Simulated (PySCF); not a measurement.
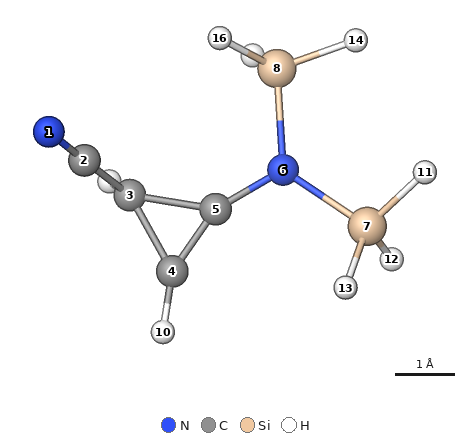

The input geometry (ball-and-stick view, seen on its broad side; atoms are numbered from 1 in the order of the input). Bond lengths as drawn: C–C 1.30 to 1.52 Å, C–H 1.06 to 1.09 Å, C–N 1.15 to 1.34 Å, H–Si 1.46 to 1.47 Å and N–Si 1.76 Å.

**NMR shielding calculation, with input and output: C₄H₈N₂Si₂**

The run: NMR shielding calculation of C₄H₈N₂Si₂. Method and program: GIAO PBE0/pcSseg-1 NMR shielding, non-relativistic, gas phase (PySCF 2.14.0).

The geometry comes from this level: GFN2-xTB. It belongs to a series of runs on one base structure; here: constitutional isomer. Figures and captions count atoms from 1; the log counts them from 0 in places.

### Input
```
{"job": {"kind": "nmr", "xc": "PBE0", "basis": "pcSseg-1"}, "charge": 0, "multiplicity": 1}
N     -2.503369    -0.273914     2.679363
C     -2.230534     0.075694     1.621277
C     -1.868502     0.500355     0.316249
C     -1.782293    -0.516435    -0.812037
C     -0.644860    -0.108678    -0.331581
N      0.696326    -0.075159    -0.251552
Si     1.572175    -1.058072    -1.417698
Si     1.359377     1.026096     0.952714
H     -2.143343     1.534283     0.103337
H     -2.384776    -1.091766    -1.465786
H      2.902615    -1.234186    -0.850169
H      1.611222    -0.332631    -2.689941
H      0.833322    -2.310248    -1.547359
H      2.799450     0.815023     0.881999
H      0.996181     2.389500     0.556616
H      0.779410     0.669082     2.243155
```

The first line tells a small driver script what to run in PySCF; the rest is the geometry in Å.

Run as:
```bash
OMP_NUM_THREADS=1 python <driver script> task.json out
```

### What the program printed
```
coarse grid: 14680 points
cycle   1  E = -844.9306792724  dE =  1.180e+00  |g| = 4.902e-01  |ddm| = 3.837e+00
cycle   2  E = -844.8100033140  dE =  1.207e-01  |g| = 9.011e-01  |ddm| = 1.195e+00
cycle   3  E = -844.9828561366  dE = -1.729e-01  |g| = 1.618e-01  |ddm| = 7.935e-01
cycle   4  E = -844.9882916264  dE = -5.435e-03  |g| = 4.688e-02  |ddm| = 1.552e-01
cycle   5  E = -844.9887383165  dE = -4.467e-04  |g| = 1.530e-02  |ddm| = 5.135e-02
cycle   6  E = -844.9887902806  dE = -5.196e-05  |g| = 3.752e-03  |ddm| = 1.595e-02
cycle   7  E = -844.9887927573  dE = -2.477e-06  |g| = 1.809e-03  |ddm| = 4.329e-03
final grid: 133648 points
cycle   8  E = -845.0319361024  dE = -1.916e-05  |g| = 7.403e-03  |ddm| = 3.324e-02
cycle   9  E = -845.0319141116  dE =  2.199e-05  |g| = 1.228e-02  |ddm| = 1.816e-02
cycle  10  E = -845.0319483636  dE = -3.425e-05  |g| = 1.786e-03  |ddm| = 1.138e-02
cycle  11  E = -845.0319491403  dE = -7.767e-07  |g| = 2.463e-04  |ddm| = 1.863e-03
cycle  12  E = -845.0319491539  dE = -1.368e-08  |g| = 8.790e-05  |ddm| = 3.489e-04
cycle  13  E = -845.0319491554  dE = -1.476e-09  |g| = 4.018e-05  |ddm| = 1.046e-04
cycle  14  E = -845.0319491557  dE = -2.706e-10  |g| = 1.832e-05  |ddm| = 3.429e-05
```

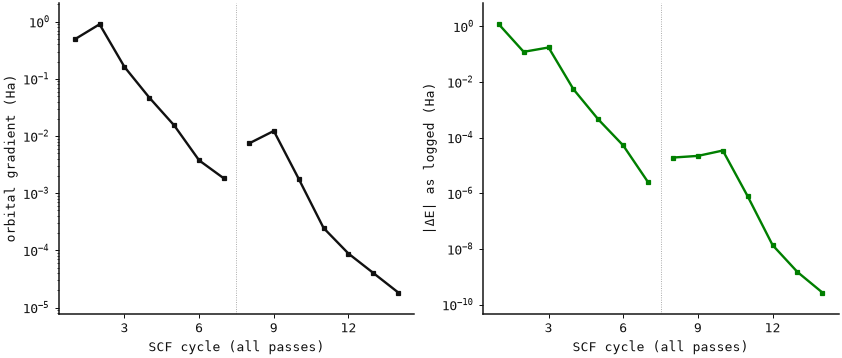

Convergence of the self-consistent field: orbital gradient and size of the energy change against the SCF cycle. The dotted line marks the change from a coarse to the final integration grid. The first 7 cycles use a coarse grid, the final grid takes over at cycle 8, and the field converges after 14 cycles in all.

```
converged SCF energy = -845.0319491557

GIAO shielding tensors (ppm)
atom      isotropic    diamagn.    paramagn.     s11        s22        s33       span
  0 N      -17.081     340.377    -357.458   -184.840   -177.683    311.280    496.120
  1 C       58.137     260.602    -202.466    -60.318    -54.830    289.558    349.876
  2 C      179.886     252.621     -72.735    149.228    150.121    240.310     91.082
  3 C      116.362     256.462    -140.101     24.009    154.570    170.506    146.497
  4 C       59.742     248.087    -188.345    -71.704    116.564    134.366    206.070
  5 N      225.782     332.888    -107.107    157.787    256.482    263.076    105.289
  6 Si     393.886     880.607    -486.721    356.216    366.643    458.798    102.581
  7 Si     395.296     881.343    -486.047    366.638    368.815    450.437     83.799
  8 H       29.527      29.462       0.066     23.281     27.408     37.893     14.611
  9 H       26.420      33.288      -6.867     23.414     24.160     31.688      8.274
 10 H       26.920      29.967      -3.047     23.130     25.936     31.694      8.564
 11 H       26.922      29.159      -2.237     23.174     24.966     32.626      9.452
 12 H       26.919      29.674      -2.755     23.347     25.723     31.687      8.340
 13 H       27.009      30.482      -3.473     23.163     26.447     31.417      8.254
 14 H       26.764      30.001      -3.237     23.517     24.610     32.165      8.648
 15 H       26.386      30.840      -4.454     22.499     25.693     30.968      8.469
```

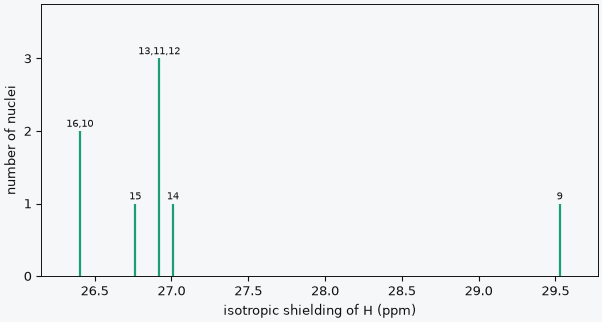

Isotropic shieldings of the hydrogen nuclei in this fixed geometry, labelled by atom number; shielding grows to the right, so chemical shift grows to the left. The least shielded is H16 (26.4 ppm), the most shielded H9 (29.5 ppm).

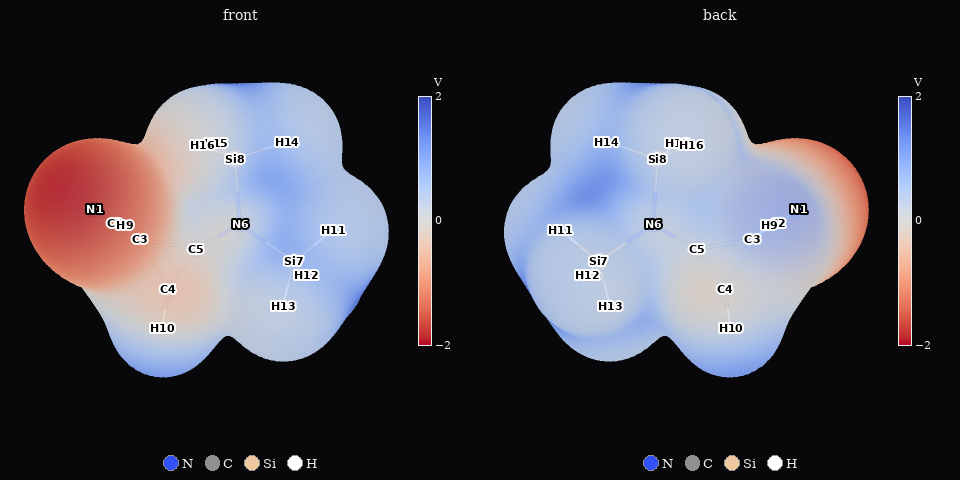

The molecular electrostatic potential painted on the density surface at 0.001 e/bohr³, seen face on and from behind; red is negative and blue positive.

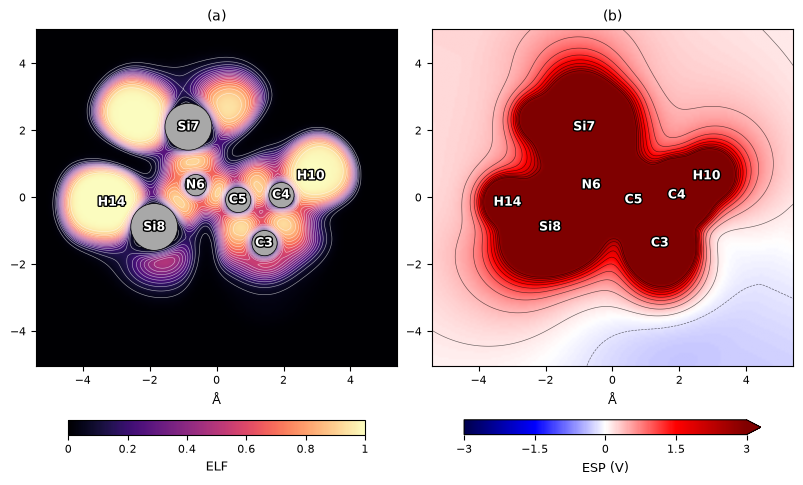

(a) electron localisation function; (b) electrostatic potential on the plane of atoms C4, C3 and C5. Grey discs, where drawn, cover atomic cores. Atoms in the plane: C, N, Si and H. C–C (1.30 Å): the ELF peaks at about 0.85 between the atoms; a multiple bond by its length, whose ELF region spreads away from the axis. Si–N (1.76 Å): the ELF peaks at about 0.90 between the atoms (a shared but strongly polarised pair). C–H (1.06 Å): the ELF climbs to about 1 towards the hydrogen, as it does in any bond to H (a covalent bond by its length). Si–H (1.46 Å): the ELF climbs to about 1 towards the hydrogen.

### Results in brief

```csv
quantity,value
outcome,converged
total energy,−845.031949 hartree
HOMO,−6.93 eV
LUMO,−0.39 eV
dipole moment,5.00 D
"isotropic shielding, N",−17.1 to 225.8 ppm
"isotropic shielding, C",58.1 to 179.9 ppm
"isotropic shielding, Si",393.9 to 395.3 ppm
"isotropic shielding, H",26.4 to 29.5 ppm
hardware,"1 CPU thread, shared host"
wall time,70 s
peak memory,0.77 GiB
```

Hardware used: one thread of Arm Neoverse N1. The machine was shared with other jobs.
